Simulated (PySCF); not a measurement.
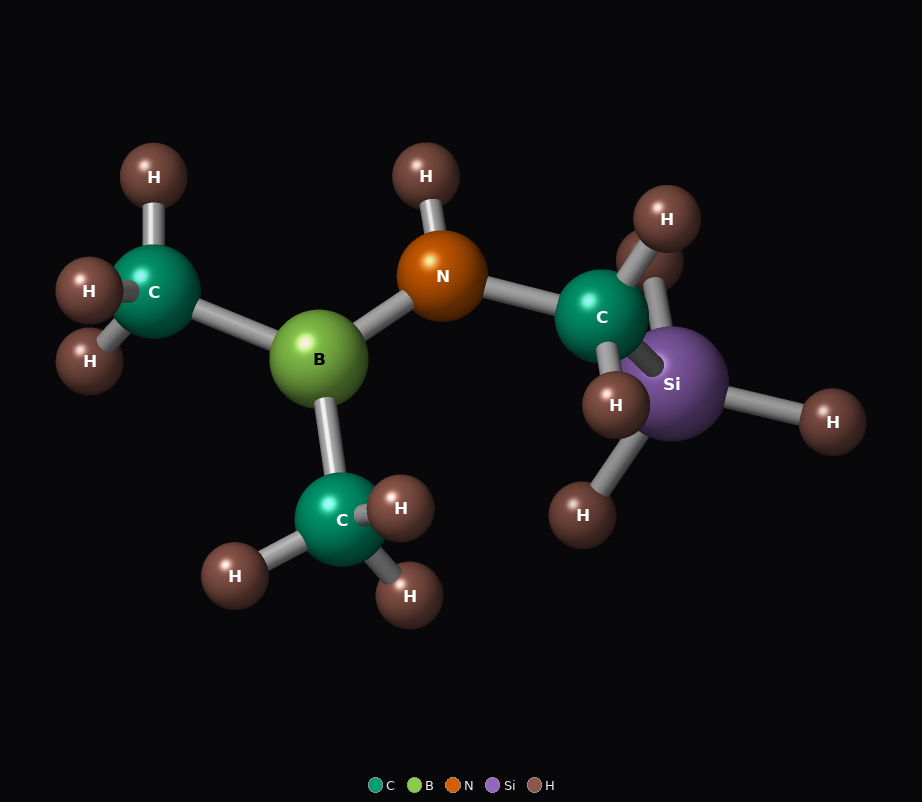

Computed geometry: GFN2-xTB optimisation. No frequency run is at hand to confirm it as a minimum. Properties computed with PBE0/def2-SVPD, gas phase (PySCF 2.14.0). Excitations: vertical, linear response.

Q: Estimate the HOMO energy (Kohn–Sham orbital).

A: −7.11 eV.

Q: Give the brightest of the 8 lowest singlets at this level.

A: 7.01 eV.

Q: Estimate the mean static polarisability.

A: 88.6 bohr³.

Q: What is the lowest vertical singlet excitation?

A: 6.12 eV.

The geometry is semi-empirical. Around B, Si such bond lengths and angles can be off by a tenth of an ångström or more and by several degrees, and values that hang on the shape move with them.

The TDDFT PBE0/def2-SVPD run behind this (18 atoms in its input) took 84 s (wall time) on one thread of Arm Neoverse N1, with a peak memory of 0.86 GiB. The host was shared with other jobs.
